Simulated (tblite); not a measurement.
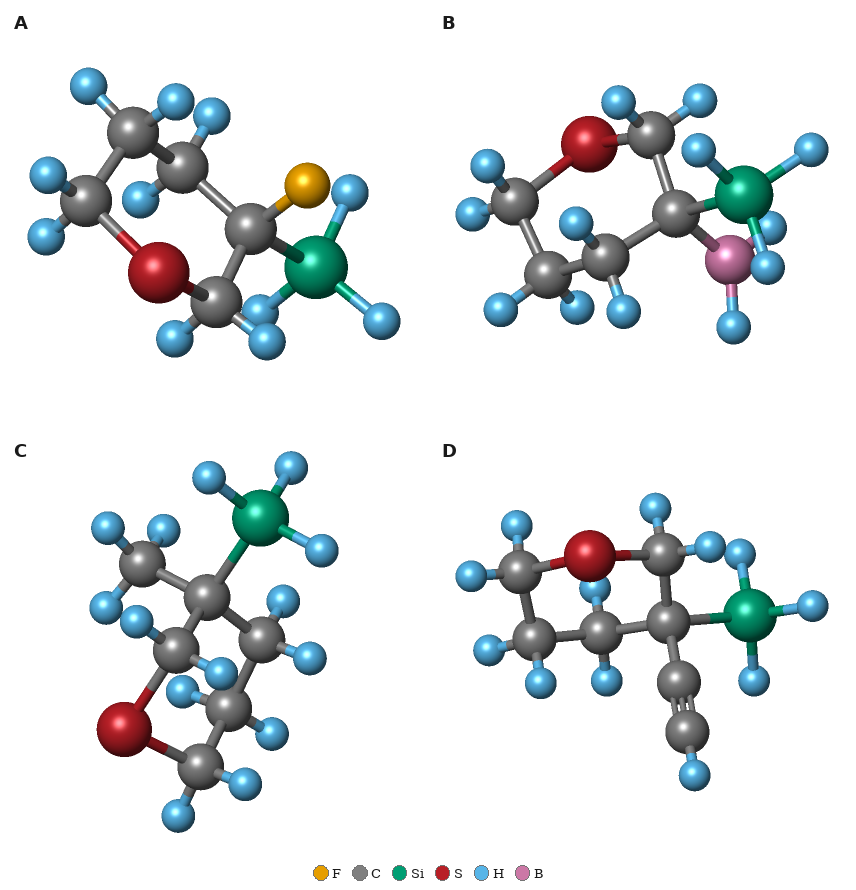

Simulated data, not a measurement (program: tblite).

```xyz
21
charge 0, multiplicity 1
C    -0.7928    2.6499   -0.5011
C    -0.7448    1.4870   -0.2195
C    -0.6790    0.0822    0.1238
Si   -2.4854   -0.5912    0.1510
C     0.1533   -0.6709   -0.9263
C     1.5950   -0.1699   -1.0078
C     2.3477   -0.3966    0.2919
S     1.6235    0.5941    1.6351
C    -0.0660   -0.0810    1.5115
H    -0.8310    3.6693   -0.7448
H    -2.4293   -2.0119    0.5041
H    -3.2423    0.1581    1.1499
H    -3.0498   -0.4197   -1.1856
H    -0.3169   -0.5534   -1.9056
H     0.1560   -1.7376   -0.6815
H     1.5923    0.8981   -1.2373
H     2.1151   -0.6924   -1.8154
H     2.3186   -1.4461    0.5932
H     3.3852   -0.0752    0.2128
H    -0.6412    0.4605    2.2618
H    -0.0171   -1.1363    1.7893
```

### Which picture belongs to the input above?

D. The file holds C7H12SSi, `C#C[C@@]1([SiH3])CCCSC1`.

Timing: 4 timed runs behind this (inputs of 19 to 22 atoms) took 0.81 to 1.1 s of wall time each, on one thread of Arm Neoverse V1. The hosts were shared, so the times are rough.
